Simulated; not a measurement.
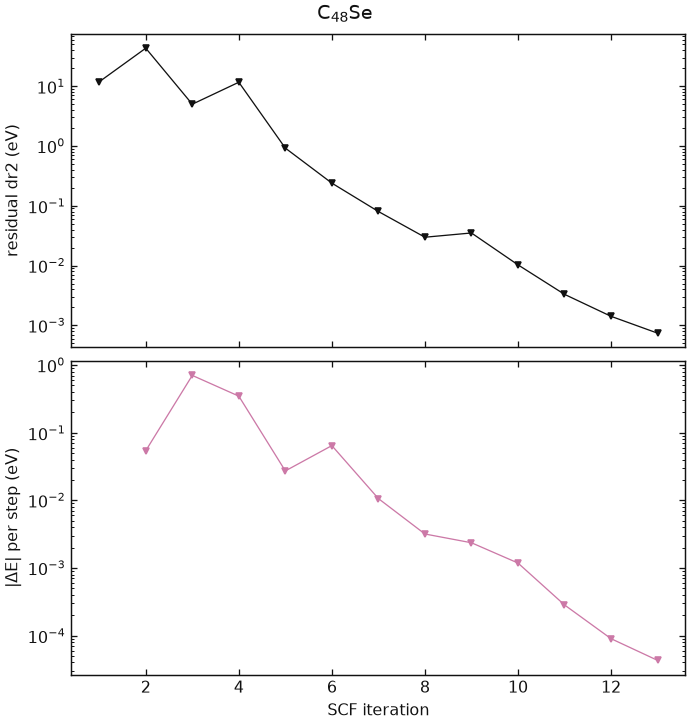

The plot shows the SCF iterations of a calculation: density residual dr2, step-to-step change of the Harris–Foulkes energy. The starting density is a sum of atomic densities corrected by a trained network.

C48Se (slab, 49 atoms in the cell), run with an electronic-structure code.

```
crystal:
  lattice:
    - [3.553803, 3.553803, 0.000000]
    - [-3.553803, 3.553803, 0.000000]
    - [0.000000, 0.000000, 23.772958]
  atoms:
    - { symbol: C, position: [0.013733, 0.105451, 0.285326] }
    - { symbol: C, position: [0.012149, 0.998964, 0.446724] }
    - { symbol: C, position: [0.013221, 0.014966, 0.591676] }
    - { symbol: C, position: [0.489747, 0.427920, 0.305542] }
    - { symbol: C, position: [0.485390, 0.471883, 0.440526] }
    - { symbol: C, position: [0.507806, 0.496191, 0.594672] }
    - { symbol: C, position: [0.244559, 0.011424, 0.327000] }
    - { symbol: C, position: [0.248574, 0.001474, 0.477054] }
    - { symbol: C, position: [0.265500, 0.956554, 0.632469] }
    - { symbol: C, position: [0.751596, 0.508542, 0.334280] }
    - { symbol: C, position: [0.785638, 0.506979, 0.479175] }
    - { symbol: C, position: [0.748204, 0.477204, 0.627352] }
    - { symbol: C, position: [0.002760, 0.390571, 0.302058] }
    - { symbol: C, position: [0.992229, 0.491463, 0.442087] }
    - { symbol: C, position: [0.012454, 0.493574, 0.597925] }
    - { symbol: C, position: [0.480794, 0.082593, 0.280419] }
    - { symbol: C, position: [0.488090, 0.002731, 0.442897] }
    - { symbol: C, position: [0.503865, 0.996412, 0.596625] }
    - { symbol: C, position: [0.225809, 0.497401, 0.332340] }
    - { symbol: C, position: [0.255700, 0.507744, 0.479671] }
    - { symbol: C, position: [0.239470, 0.489592, 0.629071] }
    - { symbol: C, position: [0.764293, 0.992453, 0.332793] }
    - { symbol: C, position: [0.742242, 0.002982, 0.481549] }
    - { symbol: C, position: [0.761848, 0.026285, 0.634675] }
    - { symbol: C, position: [0.266247, 0.731140, 0.364360] }
    - { symbol: C, position: [0.259063, 0.760597, 0.516794] }
    - { symbol: C, position: [0.251625, 0.764378, 0.670859] }
    - { symbol: C, position: [0.777897, 0.249431, 0.369412] }
    - { symbol: C, position: [0.740505, 0.255636, 0.519133] }
    - { symbol: C, position: [0.754244, 0.231410, 0.663951] }
    - { symbol: C, position: [0.996133, 0.250861, 0.408636] }
    - { symbol: C, position: [0.013772, 0.238806, 0.557826] }
    - { symbol: C, position: [0.015479, 0.347210, 0.718301] }
    - { symbol: C, position: [0.495330, 0.744261, 0.404850] }
    - { symbol: C, position: [0.533763, 0.746771, 0.556541] }
    - { symbol: C, position: [0.498052, 0.656943, 0.696966] }
    - { symbol: C, position: [0.260130, 0.271402, 0.374061] }
    - { symbol: C, position: [0.253551, 0.255654, 0.515846] }
    - { symbol: C, position: [0.249591, 0.256925, 0.664701] }
    - { symbol: C, position: [0.740558, 0.747932, 0.370542] }
    - { symbol: C, position: [0.724286, 0.746925, 0.517123] }
    - { symbol: C, position: [0.771588, 0.744472, 0.667687] }
    - { symbol: C, position: [0.002553, 0.749573, 0.404590] }
    - { symbol: C, position: [0.992759, 0.740350, 0.553789] }
    - { symbol: C, position: [0.998645, 0.673276, 0.691558] }
    - { symbol: C, position: [0.504841, 0.243957, 0.407662] }
    - { symbol: C, position: [0.504519, 0.255622, 0.561240] }
    - { symbol: C, position: [0.520872, 0.342439, 0.716860] }
    - { symbol: Se, position: [0.488700, 0.337565, 0.801164] }
kpoints:
  mp_grid: { grid: [2, 2, 1] }
basis: { ecutrho_ratio: 3 }
hamiltonian:
  xc: pbesol
scf:
  occupations: { method: fermi_dirac, width: 0.01 }
  max_iter: 60
  n_extra_bands: 4
  convergence: { dr2_threshold: 1e-03 }
output:
  forces: true
  eigenvalues: true
  stress: true
```

Command:
```bash
dft run in.yaml --threads 8 --pin off --max-ram 13300MiB --runs-dir r --events-out ev --progress --plain
```

Did the calculation converge?

The run converged; it took 13 iterations. The residual falls unevenly and jumps up by a factor of two or more twice on the way down.

Read the residual at the first and at the last step drawn.

It starts near 10 and ends near 7 × 10⁻⁴ eV.

Time and hardware: the PBEsol single point behind this (49 atoms in its input) took 2.5 s of wall time on 8 threads of Intel Xeon 6975P-C. The host was shared, so the time is rough. The program was a development build.
